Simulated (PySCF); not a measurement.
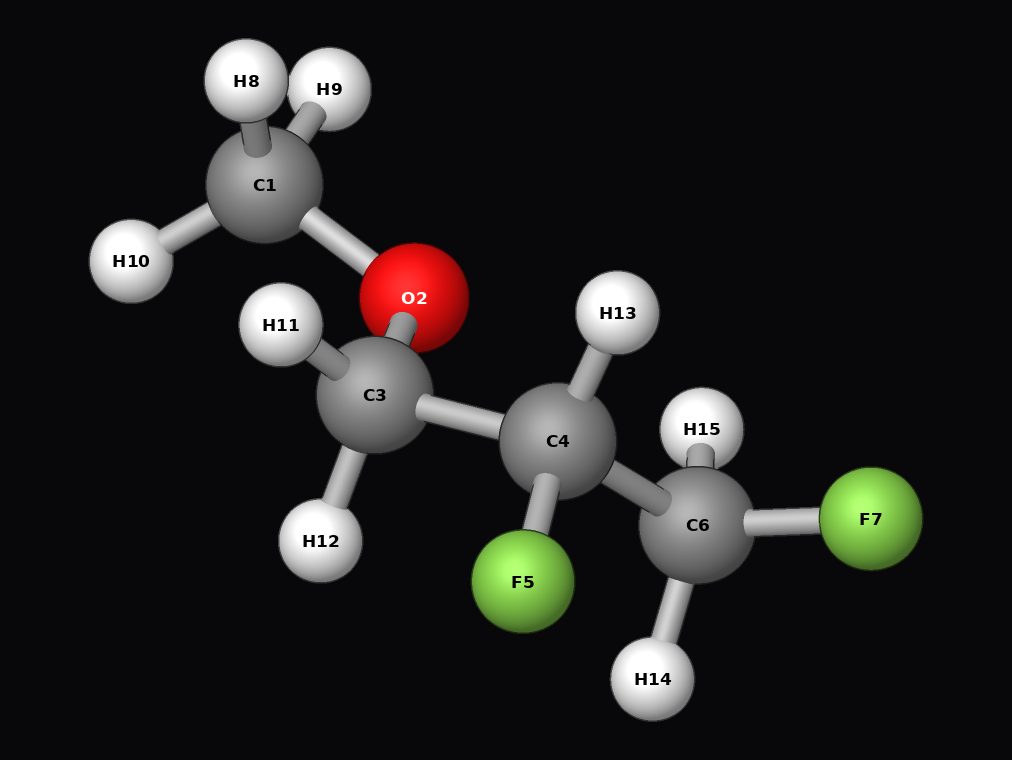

Geometry: a frame of a GFN2-xTB molecular-dynamics simulation, not a minimum. Properties computed with GIAO PBE0/pcSseg-1 NMR shielding, non-relativistic, gas phase (PySCF 2.14.0). Principal shieldings σ11 ≤ σ22 ≤ σ33, span Ω = σ33 − σ11, skew κ = 3(σiso − σ22)/Ω.

**Which F atom has the most anisotropic shielding?**

F7, with a span of 95 ppm.

Give the shielding tensors of the F atoms.

```tsv
atom	σ11	σ22	σ33	σiso	Ω	κ
F5	350.5	386.2	431.0	389.2	80.4	0.11
F7	385.4	414.8	480.6	426.9	95.2	0.38
```

Shieldings and span in ppm.

Time and hardware: the PBE0/pcSseg-1 NMR shielding run behind this (15 atoms in its input) took 17 s on one thread of AMD EPYC 7R43, with a peak memory of 0.72 GiB. The host was shared, so the time is rough.
